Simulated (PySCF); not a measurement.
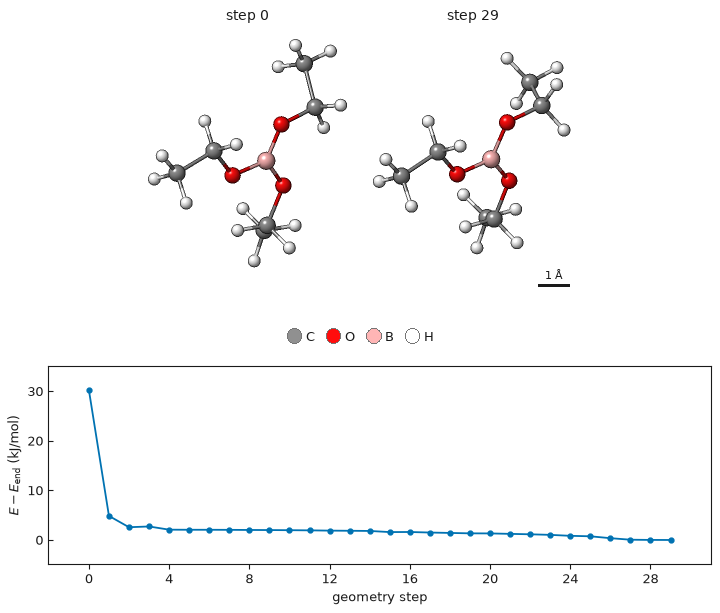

First and last geometry of a relaxation of C$_{6}$H$_{15}$BO$_{3}$, with the history of the run. A ball-and-stick model, seen from a free direction.

The start comes from GFN2-xTB. Its atoms were then displaced at random by about 0.01 Å.

All numbers below come from PBE0-D3(BJ)/def2-SVP geometry optimisation, gas phase in PySCF. 

Question: Read the history and describe the run.

Answer: It converged. The largest move after the best rigid fit is that of an H atom, 1.35 Å. Largest moves by element: H 1.35 Å, C 0.74 Å, O 0.26 Å, B 0.15 Å. Some distances before and after: C–H 1.034 → 1.101 Å, B–O 1.311 → 1.362 Å, C–C 1.546 → 1.514 Å, B–O 1.393 → 1.362 Å. Among the angles between lasting bonds that change: H–C–H 112.3° → 108.3°, O–C–H 105.3° → 108.1°, C–C–H 108.0° → 110.5°. Among other motions, groups turn about C–O by about 45°. The energy falls by 30.3 kJ/mol in 29 geometry steps. Cost: 8.5 min on 1 thread of AMD EPYC 9R45 96-Core Processor (shared host).

| step | E − E(0), kJ/mol |
| --- | --- |
| 0 | 0.00 |
| 1 | -25.40 |
| 2 | -27.68 |
| 3 | -27.53 |
| 4 | -28.18 |
| 5 | -28.20 |
| 6 | -28.20 |
| 7 | -28.21 |
| 8 | -28.24 |
| 9 | -28.25 |
| 10 | -28.28 |
| 11 | -28.31 |
| 12 | -28.37 |
| 13 | -28.40 |
| 14 | -28.43 |
| 15 | -28.66 |
| 16 | -28.65 |
| 17 | -28.75 |
| 18 | -28.83 |
| 19 | -28.92 |
| 20 | -28.93 |
| 21 | -29.02 |
| 22 | -29.11 |
| 23 | -29.22 |
| 24 | -29.42 |
| 25 | -29.51 |
| 26 | -29.89 |
| 27 | -30.20 |
| 28 | -30.24 |
| 29 | -30.26 |
